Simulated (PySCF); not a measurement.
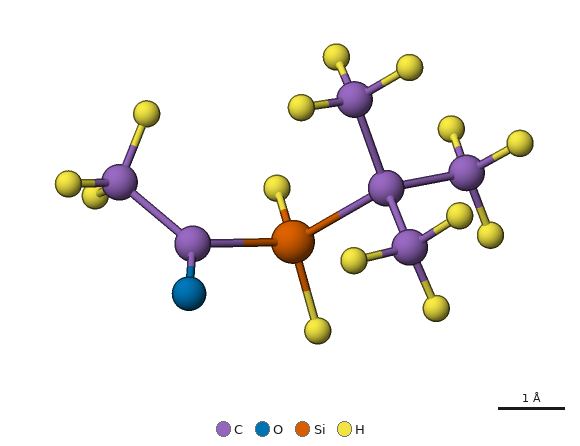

C6H14OSi, before the relaxation. The picture is a ball-and-stick view, seen at a tilt.

The start comes from GFN2-xTB. Its atoms were then displaced at random by about 0.01 Å.

The calculation used PBE0-D3(BJ)/def2-SVP geometry optimisation, gas phase (PySCF 2.14.0, density-fitted response routines).

```xyz
22

C     2.8712    1.1674   -0.1953
C     2.0292    0.0087   -0.6573
O     2.0731   -0.4135   -1.7962
Si    0.8795   -0.7988    0.6199
C    -0.9414   -0.2985    0.1182
C    -1.9297   -0.7545    1.1968
C    -1.2934   -0.9414   -1.2089
C    -1.0290    1.2349   -0.0190
H     2.1865    1.9513    0.2412
H     3.5189    0.8591    0.6008
H     3.4182    1.6147   -1.0098
H     1.0172   -2.2518    0.5602
H     1.1520   -0.2777    1.9491
H    -2.9614   -0.4907    0.9257
H    -1.8838   -1.8495    1.3247
H    -1.7052   -0.2831    2.1664
H    -2.2977   -0.6177   -1.5249
H    -1.3049   -2.0187   -1.1226
H    -0.5984   -0.6591   -1.9822
H    -2.0914    1.5205   -0.2598
H    -0.4088    1.5904   -0.8173
H    -0.7658    1.7121    0.9038
```

### Predict the outcome.

The atom that moves furthest after the best rigid fit is H9 (1.53 Å). Largest moves by element: H 1.53 Å, O 1.48 Å, C 0.70 Å, Si 0.55 Å. Near-neighbour distances that change, for instance: Si4–C5 1.954 → 1.897 Å, C2–Si4 1.899 → 1.948 Å, Si4–H13 1.454 → 1.500 Å, Si4–H12 1.461 → 1.500 Å. Among the angles between lasting bonds that change: C2–Si4–C5 106.4° → 111.1°, H12–Si4–H13 112.1° → 107.5°, C5–Si4–H13 108.5° → 111.5°. Among other motions, groups turn about C2–Si4 by about 65°. Over 21 geometry steps the energy falls by 5.39 kcal/mol.

History of the run:

```json
{"step": "0", "E − E(0), kcal/mol": "0.00"}
{"step": "1", "E − E(0), kcal/mol": "-4.49"}
{"step": "2", "E − E(0), kcal/mol": "-4.63"}
{"step": "3", "E − E(0), kcal/mol": "-4.67"}
{"step": "4", "E − E(0), kcal/mol": "-4.71"}
{"step": "5", "E − E(0), kcal/mol": "-4.73"}
{"step": "6", "E − E(0), kcal/mol": "-4.77"}
{"step": "7", "E − E(0), kcal/mol": "-4.84"}
{"step": "8", "E − E(0), kcal/mol": "-4.96"}
{"step": "9", "E − E(0), kcal/mol": "-5.11"}
{"step": "10", "E − E(0), kcal/mol": "-4.69"}
{"step": "11", "E − E(0), kcal/mol": "-5.12"}
{"step": "12", "E − E(0), kcal/mol": "-5.14"}
{"step": "13", "E − E(0), kcal/mol": "-5.35"}
{"step": "14", "E − E(0), kcal/mol": "-5.37"}
{"step": "15", "E − E(0), kcal/mol": "-5.39"}
{"step": "16", "E − E(0), kcal/mol": "-5.40"}
{"step": "17", "E − E(0), kcal/mol": "-5.40"}
{"step": "18", "E − E(0), kcal/mol": "-5.39"}
{"step": "19", "E − E(0), kcal/mol": "-5.39"}
{"step": "20", "E − E(0), kcal/mol": "-5.39"}
{"step": "21", "E − E(0), kcal/mol": "-5.39"}
```

Final geometry:

```xyz
22

C     3.3732    0.6808   -0.2637
C     1.9111    0.5442   -0.6018
O     1.4689    0.9281   -1.6642
Si    0.7259   -0.2796    0.7068
C    -1.0786   -0.2277    0.1228
C    -1.9587   -0.8839    1.1904
C    -1.1967   -0.9894   -1.2016
C    -1.4897    1.2353   -0.0742
H     3.4924    1.2726    0.6587
H     3.8050   -0.3129   -0.0596
H     3.9109    1.1614   -1.0933
H     1.2000   -1.6884    0.9101
H     0.9030    0.4475    2.0068
H    -3.0164   -0.8653    0.8727
H    -1.6848   -1.9380    1.3598
H    -1.8964   -0.3588    2.1574
H    -2.2420   -0.9685   -1.5575
H    -0.9079   -2.0475   -1.0922
H    -0.5642   -0.5361   -1.9791
H    -2.5422    1.2916   -0.4041
H    -0.8706    1.7247   -0.8409
H    -1.4071    1.8141    0.8603
```

After the run, drawn alike:

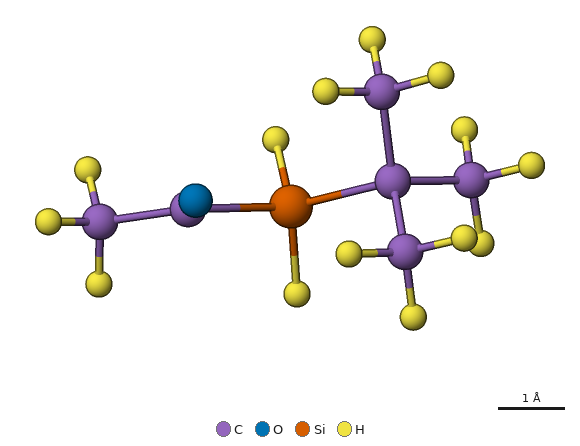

The PBE0-D3(BJ)/def2-SVP geometry optimisation behind this (22 atoms in its input) took 12 min of wall time on one thread of Arm Neoverse N1, with a peak memory of 0.95 GiB. The host was shared, so the time is rough.
